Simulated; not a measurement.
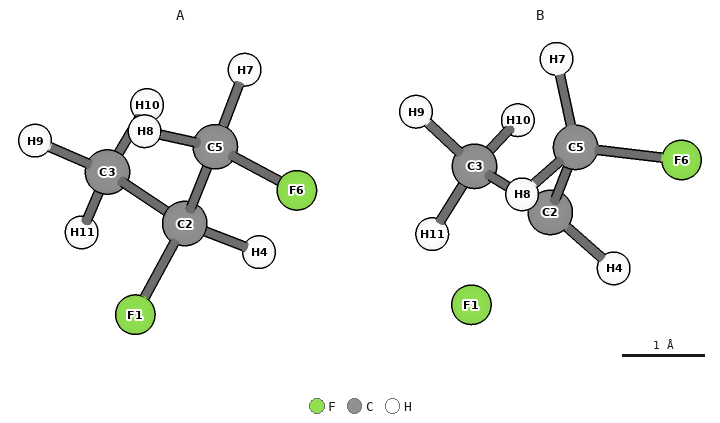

Two geometries of C3H6F2 (started from a transition state, displaced along its imaginary mode), drawn at one scale. One is the start of a relaxation, the other its converged end. Style: ball-and-stick. Shown from a free direction.

The calculation used RKS PBE0-D4/def2-TZVP. (force threshold 0.005 eV/Å; at most 200 steps)

**Which of the two is the end point?**

Structure A is the relaxed one. The energy falls by 1.995 eV in 10 geometry steps. The largest force component goes from 5.5 to 0.0036 eV/Å. H8 moves most after the best rigid fit: 0.82 Å. By element the largest moves are H 0.82 Å, F 0.54 Å, C 0.17 Å. Among the contacts that change: F1–C2 1.703 → 1.388 Å, C5–H8 0.966 → 1.095 Å, C2–C3 1.476 → 1.508 Å, C5–H7 1.111 → 1.095 Å. New bonds form: F1–C2 (1.70 → 1.39 Å). Bond angles that change, for instance: C2–C5–H8 83.7° → 110.0°, C3–C2–H4 119.2° → 111.2°, H7–C5–H8 116.8° → 109.5°. The run took of the order of 70 core-seconds on a shared host.
